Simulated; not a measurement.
**C4H4O (SMILES C#COC=C): PBE0/cc-pVDZ**

Aim: the electronic atomisation energy of C4H4O at PBE0/cc-pVDZ, from 4 runs. 

The calculation is run with an electronic-structure code.

49 further runs of the same task are left out: 49 set aside as unsound or not needed. Runs told in other sessions of the task aren't counted.

## Step 1: The molecule

C4H4O has 9 atoms, charge 0, and is taken as a singlet. As SMILES, `C#COC=C`. The coordinates come from a PBE0-D4/def2-TZVP relaxation. This is one conformer, not always the lowest.

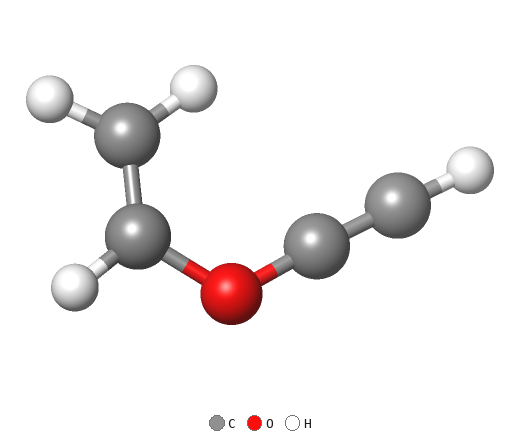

Viewed from a chosen angle; carbon grey, oxygen red, hydrogen white.

## Step 2: The energy at PBE0/cc-pVDZ

File run.yaml:

```yaml
crystal:
  periodic: [false, false, false]
  atoms:
    - {symbol: C, position_ang: [0.660200, 1.980200, 0.871800]}
    - {symbol: C, position_ang: [0.897000, 0.967400, 0.277900]}
    - {symbol: O, position_ang: [1.206000, -0.111200, -0.369100]}
    - {symbol: C, position_ang: [0.210700, -1.043500, -0.602500]}
    - {symbol: C, position_ang: [-1.047000, -0.935700, -0.221200]}
    - {symbol: H, position_ang: [0.461600, 2.882200, 1.397400]}
    - {symbol: H, position_ang: [0.630300, -1.876400, -1.148800]}
    - {symbol: H, position_ang: [-1.736800, -1.731900, -0.461900]}
    - {symbol: H, position_ang: [-1.407900, -0.073700, 0.325400]}
basis:
  gaussian:
    orbitals: cc-pVDZ
output:
  orbitals: {seedname: orbitals}
hamiltonian:
  xc: {name: PBE0}
accuracy: high
```

Launch:

```
dft run run.yaml --threads 1 --pin off --max-ram 2610MiB --events-out events.jsonl --progress --plain --runs-dir runs
```

Output:

```text
Warning: RAYON_NUM_THREADS=1 ignored (pool sized by the plan → 1); use --threads N
Functional definition: PBE0
  name "PBE0"
  parameter a = 0.25
  parameter kappa = 0.804
  parameter beta = 0.06672455060314922
  exchange = (1 - a)*pbe_x(kappa = kappa, mu = beta*pi^2/3) + a*exact_x
  correlation = pbe_c(beta = beta)
2045 factors; integrals over basis functions are off by at most 3.0e-9 eV
mean field evaluation 1: about -6243.9593 eV, gradient 4.7e1 eV
mean field evaluation 2: about -6242.2900 eV, gradient 5.3e1 eV
mean field evaluation 4: about -6249.2965 eV, gradient 2.3e0 eV
mean field evaluation 8: about -6249.5940 eV, gradient 9.5e-1 eV
mean field evaluation 16: about -6249.5964 eV, gradient 9.2e-5 eV
mean field -6249.59644327 eV, -229.6684331615 hartree, gradient 5.2e-8 eV, S^2 0.000000; 0 other end points of the search recorded, 0 dependent functions left out
reference -6249.59644544 eV, -229.6684332412 hartree; 18, 18 occupied and 72, 72 virtual orbitals, 2045 factors
Total energy: -6249.59644544 eV, -229.6684332412 hartree
```

Wall time 6.6 s (1 thread of Arm Neoverse V2, shared host); peak memory 0.29 GiB.

## Step 3: The C atom at the same level

File run.yaml:

```yaml
basis:
  gaussian:
    orbitals: cc-pVDZ
crystal:
  periodic: [false, false, false]
  atoms:
    - {symbol: C, position_ang: [0.000000, 0.000000, 0.000000]}
accuracy: high
hamiltonian:
  xc: {name: PBE0}
magnetization:
  spin_polarized: true
  initial_magnetization: 2
```

Run the same way, it converges to -37.79901 Eh (log not shown).

## Step 4: The H atom, same level

File in.yaml:

```yaml
crystal:
  periodic: [false, false, false]
  atoms:
    - symbol: H
      position_ang: [0.000000, 0.000000, 0.000000]
basis:
  gaussian:
    orbitals: cc-pVDZ
magnetization:
  spin_polarized: true
  initial_magnetization: 1
hamiltonian:
  xc: {name: PBE0}
accuracy: high
```

Run the same way, it converges to -0.50029 Eh (log not shown).

## Step 5: The O atom

File job.yaml:

```yaml
crystal:
  periodic: [false, false, false]
  atoms:
    - {symbol: O, position_ang: [0.000000, 0.000000, 0.000000]}
basis:
  gaussian: {orbitals: cc-pVDZ}
magnetization: {spin_polarized: true, initial_magnetization: 2}
hamiltonian: {xc: {name: PBE0}}
accuracy: high
```

Launch:

```
dft run job.yaml --threads 1 --pin off --max-ram 2610MiB --events-out events.jsonl --progress --plain --runs-dir runs
```

Output:

```text
Warning: RAYON_NUM_THREADS=1 ignored (pool sized by the plan → 1); use --threads N
[... 7 set-up lines as earlier in the session ...]
96 factors; integrals over basis functions are off by at most 1.3e-9 eV
mean field evaluation 1: about -2040.5680 eV, gradient 5.3e0 eV
mean field evaluation 2: about -2040.6454 eV, gradient 2.2e0 eV
mean field evaluation 4: about -2040.6648 eV, gradient 2.8e-2 eV
mean field evaluation 8: about -2040.6646 eV, gradient 2.1e-4 eV
mean field -2040.66462670 eV, -74.9930418192 hartree, gradient 3.0e-9 eV, S^2 2.001944; 0 other end points of the search recorded, 0 dependent functions left out
reference -2040.66462722 eV, -74.9930418381 hartree; 5, 3 occupied and 9, 11 virtual orbitals, 96 factors
Total energy: -2040.66462722 eV, -74.9930418381 hartree
```

Run time: 0.24 s. Hardware: 1 thread of Arm Neoverse V2, shared host.

## Step 6: Summary of results

At PBE0/cc-pVDZ:

| quantity | value |
| --- | --- |
| molecule: total energy | -229.66843 Eh |
| molecule: HOMO energy | -6.91 eV |
| molecule: LUMO energy | 0.28 eV |
| molecule: HOMO–LUMO gap | 7.19 eV |
| C atom: total energy | -37.79901 Eh |
| C atom: ⟨S²⟩ | 2.003 |
| H atom: total energy | -0.50029 Eh |
| H atom: ⟨S²⟩ | 0.750 |
| O atom: total energy | -74.99304 Eh |
| O atom: ⟨S²⟩ | 2.002 |
| electronic atomisation energy | 40.223 eV |

What this shows: Taking the molecule apart into free atoms costs 40.22 eV (3881 kJ/mol), before zero-point energy and without spin-orbit coupling.
